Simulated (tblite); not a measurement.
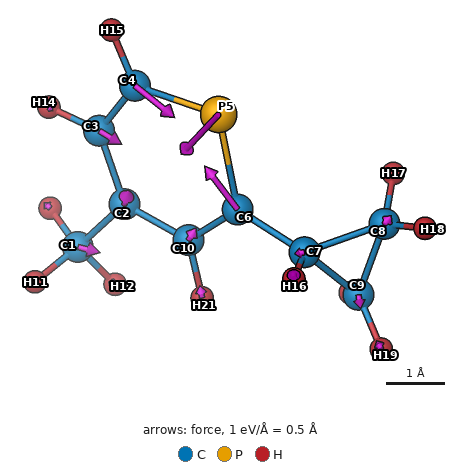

Starting geometry of C9H11P with the computed forces as purple arrows. A ball-and-stick model, seen at a tilt.

Level of theory: GFN2-xTB geometry optimisation, gas phase in tblite. 

### What follows when this structure is relaxed?

It isn't relaxed: the largest force vector, on the P atom, is 3.05 eV/Å. The final displacements have little in common with the starting forces (cosine between the two patterns 0.09). An H atom moves most after the best rigid fit: 2.28 Å. By element the largest moves are H 2.28 Å, P 1.17 Å, C 1.13 Å. Among the contacts that change: C–P 1.865 → 1.753 Å, C–P 1.835 → 1.729 Å, C–C 1.421 → 1.388 Å, C–C 1.502 → 1.478 Å. Among the angles between lasting bonds that change: C–C–C 123.4° → 118.6°, P–C–C 115.4° → 118.1°, C–C–H 119.6° → 116.9°. Among other motions, torsion angles change about C–C by about 100°. Over 147 geometry steps the energy falls by 54.2 kJ/mol.
